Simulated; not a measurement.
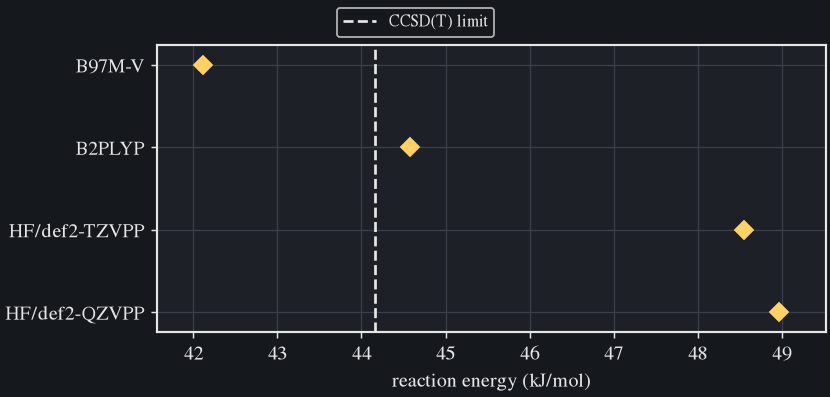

Electronic reaction energy of C₂H₁₀BNSi (CBN[SiH2]C) + SiH₄S ([SiH3]S) → CH₇BSSi (CBS[SiH3]) + CH₇NSi (C[SiH2]N) (SMILES in brackets) at several levels (functionals in def2-TZVPP unless a basis is named), isolated molecules at PBE0-D4 triple-zeta geometries, minima by their frequencies, no zero-point or thermal terms. The line is frozen-core CCSD(T) at the basis limit (MP2 extrapolated from triple and quadruple zeta, plus CCSD(T) less MP2 in a smaller set). B2PLYP holds a correlation term that converges slowly with the basis, so part of the distance to the limit is basis error. No dispersion term is added to B2PLYP.

What do zero-point energy and temperature add?

Zero-point change 1.3 kJ/mol; at 298.15 K and 1 bar the CCSD(T) limit plus thermal terms gives an enthalpy of reaction of 47.1 and a free energy of 42.7 kJ/mol (harmonic PBE0-D4 modes, ideal gas).

Give the values.

| level | kJ/mol | less CCSD(T) limit |
| --- | --- | --- |
| B97M-V | 42.1 | −2.1 |
| B2PLYP | 44.6 | 0.4 |
| HF/def2-TZVPP | 48.6 | 4.4 |
| HF/def2-QZVPP | 49.0 | 4.8 |
| CCSD(T) limit | 44.2 | 0.0 |

Caveats: one conformer of each flexible molecule.
